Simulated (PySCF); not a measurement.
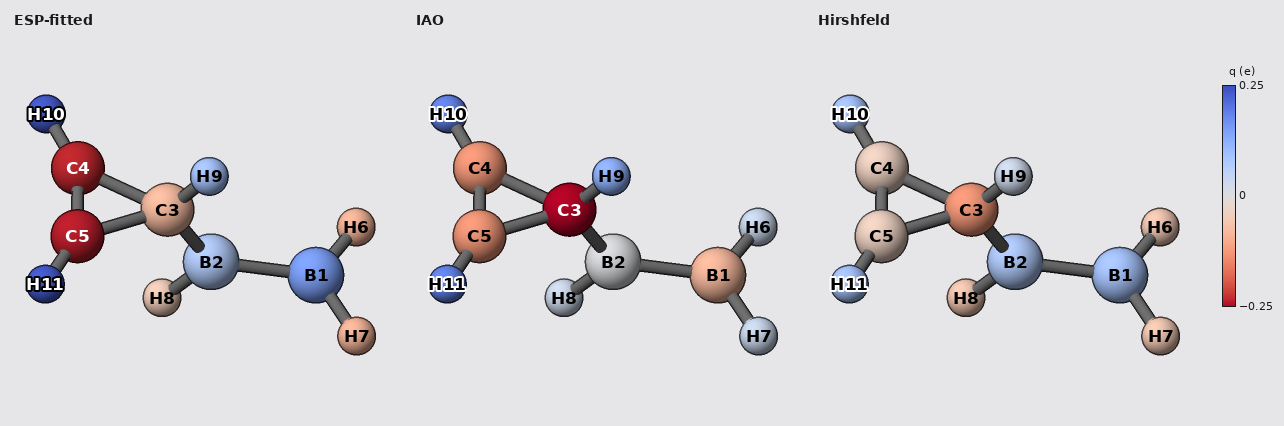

Atomic charges of one calculation by 3 schemes, on one colour scale. Computed geometry: PBE0-D3(BJ)/def2-SVP optimisation. No frequency run is at hand to confirm it as a minimum. Level of theory: PBE0/6-311+G(2d,p) (PySCF 2.14.0).

**Which scheme gives the most polar picture (largest mean size of the charges)?**

The ESP-fitted charges are the largest in size here, and the Hirshfeld charges the smallest.

**On which atom do the schemes disagree most?**

On B1 (from −0.08 to 0.15 e).

List the charges (e), one line for each set of equivalent atoms. Atoms whose distances differ by more than 0.02 Å in this geometry are listed apart.

```tsv
atom	ESP-fitted	IAO	Hirshfeld
B1	0.15	−0.08	0.09
B2	0.07	0.00	0.07
C3	−0.08	−0.25	−0.13
C4, C5	−0.23	−0.13	−0.04
H6	−0.09	0.03	−0.05
H7	−0.08	0.03	−0.05
H8	−0.05	0.03	−0.06
H9	0.09	0.12	0.03
H10	0.23	0.18	0.09
H11	0.23	0.18	0.09
```

The PBE0/6-311+G(2d,p) NMR shielding run behind this (11 atoms in its input) took 12 s (wall time) on one thread of Arm Neoverse V2, with a peak memory of 0.75 GiB. The host was shared, so the time is rough.
